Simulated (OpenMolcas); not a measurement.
**Two attempts at [GeH5]− (SMILES [H][Ge-]([H])([H])([H])[H])**

Aim: a single-point energy of [GeH5]− at RI-MP2/cc-pVDZ (RICD fitting).

Program for the calculation: OpenMolcas 26.06.

2 further runs of the same task are left out: 2 set aside as unsound or not needed.

### Step 1. The system as given

The species is [GeH5]− (6 atoms), meant as a singlet with charge -1. As SMILES, `[H][Ge-]([H])([H])([H])[H]`. Geometry: a GFN2-xTB relaxation, a rough one for these elements and not checked as a minimum.

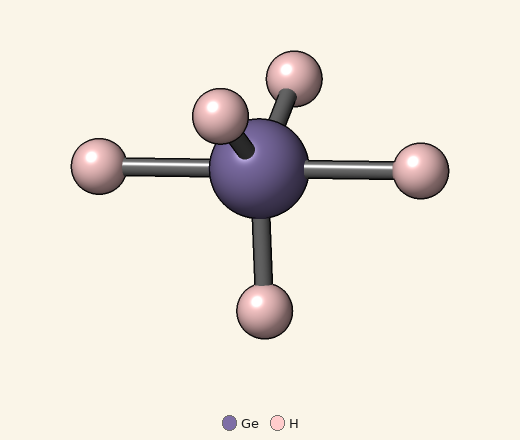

Viewed from a chosen angle; germanium purple, hydrogen pink.

### Step 2. The input as first written

mol.inp

```
* GeH5 RI-MP2
>>> EXPORT MOLCAS_PRINT=2

&GATEWAY
  COORD
  6
  angstrom
  Ge       0.000170      -0.001050       0.006590
  H        0.000170      -0.001050       0.206590
  H        0.022000       0.009450      -1.774870
  H        1.514900       0.010990       0.015670
  H       -0.767040       1.304120       0.000050
  H       -0.746540      -1.317780      -0.016130
  BASIS=cc-pVDZ
  GROUP=NoSym
  RICD
  ACD

&SEWARD

&SCF
  CHARGE=-1
  ITERATIONS=92
  PRORBITALS=1 1

&MBPT2
  FROZEN=9
```

Run with:

```sh
$ export MOLCAS_MEM=1860
$ pymolcas mol.inp > mol.log
```

The log of the run:

```text
--- Start Module: gateway ---
[...]
--- Stop Module: gateway /rc=_RC_ALL_IS_WELL_ ---
[...]
      Basis functions           52
[...]
--- Start Module: scf ---
[...]
       Convergence after  13 Iterations
[...]
::    Total SCF energy                              -2052.0320516612
[...]
      Total spin, S                                     0.0000000000
[...]
      Total electronic charge=   38.000000
      Total            charge=   -1.000000
[...]
      Dipole Moment (debye):
      Origin of the operator (angstrom)=    0.0005   -0.0009   -0.0139
                   X= -3.9832E-02               Y= -1.6602E-02               Z=  2.0229E+00           Total=  2.0233E+00
      Center of Charge (angstrom)
[...]
--- Stop Module: scf /rc=_RC_ALL_IS_WELL_ ---
--- Start Module: mbpt2 ---
[...]
WARNING!
Default frozen orbitals as non valence orbitals is overwritten by user input.
Default values:  14
[...]
       Reference weight ( Cref**2 )         =        0.93229
::    Total MBPT2 energy                            -2052.2013875777
[...]
--- Stop Module: mbpt2 /rc=_RC_ALL_IS_WELL_ ---
[...]
```

It took 2.7 s on 1 thread of Intel Xeon Platinum 8488C (Sapphire Rapids), shared host; peak memory 0.23 GiB.

### Step 3. What went wrong

The program ended normally, but the settings are unsound, so its numbers aren't properties of the molecule.

Cause: two atoms lie on top of or far too near each other. As the program read them, the closest atoms are 0.20 Å apart, against 1.51 Å in the sound input.

### Step 4. Second attempt

mol.input

```
* GeH5 RI-MP2

&gateway
  coord
  6
  angstrom
  Ge       0.000170      -0.001050       0.006590
  H       -0.023480      -0.005740       1.768690
  H        0.022000       0.009450      -1.774870
  H        1.514900       0.010990       0.015670
  H       -0.767040       1.304120       0.000050
  H       -0.746540      -1.317780      -0.016130
  basis = cc-pVDZ
  group = NoSym
  ricd
  acd

&seward

&scf
  charge = -1
  prorbitals = 1 1

&mbpt2
  frozen = 9
```

Run with:

```sh
$ export MOLCAS_MEM=1860
$ pymolcas mol.input > mol.log
```

The log of the run:

```text
--- Start Module: gateway ---
[...]
--- Stop Module: gateway /rc=_RC_ALL_IS_WELL_ ---
[...]
      Basis functions           52
[...]
--- Start Module: scf ---
[...]
       Convergence after  12 Iterations
[...]
::    Total SCF energy                              -2078.1326409698
[...]
      Total spin, S                                     0.0000000000
[...]
      Total electronic charge=   38.000000
      Total            charge=   -1.000000
[...]
      Dipole Moment (debye):
      Origin of the operator (angstrom)=    0.0002   -0.0010    0.0061
                   X=  5.7502E-04               Y= -1.3820E-02               Z=  1.5063E-01           Total=  1.5126E-01
      Center of Charge (angstrom)
[...]
--- Stop Module: scf /rc=_RC_ALL_IS_WELL_ ---
--- Start Module: mbpt2 ---
[...]
WARNING!
Default frozen orbitals as non valence orbitals is overwritten by user input.
Default values:  14
[...]
       Reference weight ( Cref**2 )         =        0.93760
::    Total MBPT2 energy                            -2078.2945351199
[...]
--- Stop Module: mbpt2 /rc=_RC_ALL_IS_WELL_ ---
[...]
```

It took 2.5 s on 1 thread of Intel Xeon Platinum 8488C (Sapphire Rapids), shared host; peak memory 0.23 GiB.

### Step 5. Outcome

Level: RI-MP2/cc-pVDZ (RICD fitting).

```
                                             quantity           value
                                         total energy  -2078.29454 Eh
                  HOMO energy (Hartree–Fock orbitals)        -1.96 eV
                  LUMO energy (Hartree–Fock orbitals)        10.16 eV
HOMO–LUMO gap (to an unbound level, set by the basis)        12.12 eV
          correlation energy (9 core orbitals frozen)      -161.9 mEh
```

**Reading.** The first attempt's energy was +710.031 eV off this one. Mulliken charges of the mean-field density run from -0.47 on H3 to +0.59 on Ge1; they depend strongly on the basis.
